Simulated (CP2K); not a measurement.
Consider Ta4NiO11.

Input file:

```
&GLOBAL
  PROJECT ta4nio11_scf
  RUN_TYPE ENERGY_FORCE
  PRINT_LEVEL LOW
&END GLOBAL
&FORCE_EVAL
  METHOD QS
  STRESS_TENSOR ANALYTICAL
  &DFT
    BASIS_SET_FILE_NAME BASIS_MOLOPT
    BASIS_SET_FILE_NAME BASIS_MOLOPT_UZH
    POTENTIAL_FILE_NAME GTH_POTENTIALS
    UKS T
    MULTIPLICITY 3
    &MGRID
      CUTOFF 600
      REL_CUTOFF 60
      NGRIDS 4
    &END MGRID
    &QS
      METHOD GPW
      EPS_DEFAULT 1.0E-10
    &END QS
    &KPOINTS
      SCHEME MONKHORST-PACK 7 7 7
      GAMMA_CENTERED T
      SYMMETRY T
      SYMMETRY_BACKEND SPGLIB
    &END KPOINTS
    &SCF
      SCF_GUESS ATOMIC
      EPS_SCF 1.0E-6
      MAX_SCF 150
      ADDED_MOS 53 55
      CHOLESKY OFF
      EPS_EIGVAL 1.0E-7
      &DIAGONALIZATION ON
        ALGORITHM STANDARD
      &END DIAGONALIZATION
      &MIXING ON
        METHOD PULAY_MIXING
        ALPHA 0.4
        BETA 1.5
        NBUFFER 6
      &END MIXING
      &SMEAR ON
        METHOD FERMI_DIRAC
        ELECTRONIC_TEMPERATURE 580.23
      &END SMEAR
    &END SCF
    &XC
      &XC_FUNCTIONAL PBE
      &END XC_FUNCTIONAL
    &END XC
    &PRINT
      &KPOINTS ON
      &END KPOINTS
      &MULLIKEN ON
      &END MULLIKEN
      &MO ON
        ENERGIES T
        OCCUPATION_NUMBERS T
        &EACH
          QS_SCF 0
        &END EACH
        ADD_LAST NUMERIC
      &END MO
      &LOWDIN ON
      &END LOWDIN
      &HIRSHFELD ON
        SHAPE_FUNCTION DENSITY
      &END HIRSHFELD
      &E_DENSITY_CUBE ON
        STRIDE 2
      &END E_DENSITY_CUBE
      &V_HARTREE_CUBE ON
        STRIDE 2
      &END V_HARTREE_CUBE
      &ELF_CUBE ON
        STRIDE 2
      &END ELF_CUBE
    &END PRINT
  &END DFT
  &SUBSYS
    &CELL
      A 14.9580320021 0.0000000000 0.0000000000
      B -14.4470250057 3.8763629680 0.0000000000
      C 0.0000000000 0.0000000000 3.8859000000
      PERIODIC XYZ
    &END CELL
    &COORD
      SCALED
      Ta  0.2043700000 0.7956300000 0.0000000000
      Ta  0.9245100000 0.0754900000 0.0000000000
      Ta  0.0754900000 0.9245100000 0.0000000000
      Ta  0.7956300000 0.2043700000 0.0000000000
      Ni  0.5000000000 0.5000000000 0.0000000000
      O   0.1398700000 0.8601300000 0.0000000000
      O   0.7210700000 0.2789300000 0.0000000000
      O   0.4364500000 0.5635500000 0.0000000000
      O   0.5635500000 0.4364500000 0.0000000000
      O   0.0000000000 0.0000000000 0.0000000000
      O   0.8601300000 0.1398700000 0.0000000000
      O   0.2789300000 0.7210700000 0.0000000000
      O   0.9279000000 0.0721000000 0.5000000000
      O   0.0721000000 0.9279000000 0.5000000000
      O   0.7943600000 0.2056400000 0.5000000000
      O   0.2056400000 0.7943600000 0.5000000000
    &END COORD
    &KIND Ta
      BASIS_SET DZVP-MOLOPT-SR-GTH-q13
      POTENTIAL GTH-PBE-q13
    &END KIND
    &KIND Ni
      BASIS_SET DZVP-MOLOPT-SR-GTH-q18
      POTENTIAL GTH-PBE-q18
      MAGNETIZATION 1.0
    &END KIND
    &KIND O
      BASIS_SET DZVP-MOLOPT-PBE-GTH-q6
      POTENTIAL GTH-PBE-q6
      POTENTIAL_FILE_NAME POTENTIAL_UZH
    &END KIND
    &PRINT
      &ATOMIC_COORDINATES ON
      &END ATOMIC_COORDINATES
      &CELL ON
      &END CELL
    &END PRINT
  &END SUBSYS
  &PRINT
    &FORCES ON
    &END FORCES
    &STRESS_TENSOR ON
    &END STRESS_TENSOR
  &END PRINT
&END FORCE_EVAL
```

Run with:

```sh
OMP_NUM_THREADS=1 mpirun -n 6 cp2k.psmp -i ta4nio11_scf.inp -o ta4nio11_scf.out
```

Below, planes, directions and counts refer to the conventional cell (a = 3.91 Å, b = 29.66 Å, c = 3.89 Å, α = 90.00°, β = 90.00°, γ = 90.00°).

Space group Cmmm; a generated structure, not necessarily the stable one; not relaxed (largest force 0.4 eV/Å); computed pressure about −3 GPa in this cell; spin-polarised.

These are results of Kohn-Sham DFT of a periodic cell, PBE, GTH-PBE with UZH-DZVP basis (short-range sets on d metals) in CP2K, not measurements.

What will maps of the electron localisation function of the up spins and spin density show?

Answer. Ni–O (1.88 Å): the ELF peaks at about 0.65 in the valence shell of O, 0.5 Å from its nucleus, and is about 0.10 at the midpoint.
Ta–O (1.91 Å): the ELF is about 0.15 at the midpoint.
Ta–O (2.21 Å): the ELF is about 0.05 at the midpoint.
The largest spin moments sit on Ni: +0.7 μB (×2) in one cell of 32 atoms, with smaller moments on other sites: O (up to +0.09 μB): parallel main moments (a ferromagnetic arrangement) in this solution. The cell of the calculation (16 atoms) carries 0.9 μB of net spin moment.

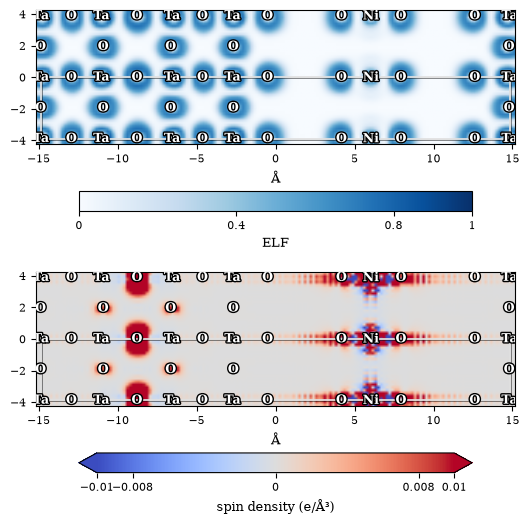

Computed electron localisation function of the up spins and spin density on the (100) plane of the conventional cell, in this order. 

Core electrons are replaced by pseudopotentials, and the valence fields are smoothed inside the atomic spheres.

Run time: the PBE single point behind this (16 atoms in its input) needed 7.5 min on 6 MPI ranks of Intel Xeon 6975P-C (Granite Rapids). The host was shared, so the time is rough.
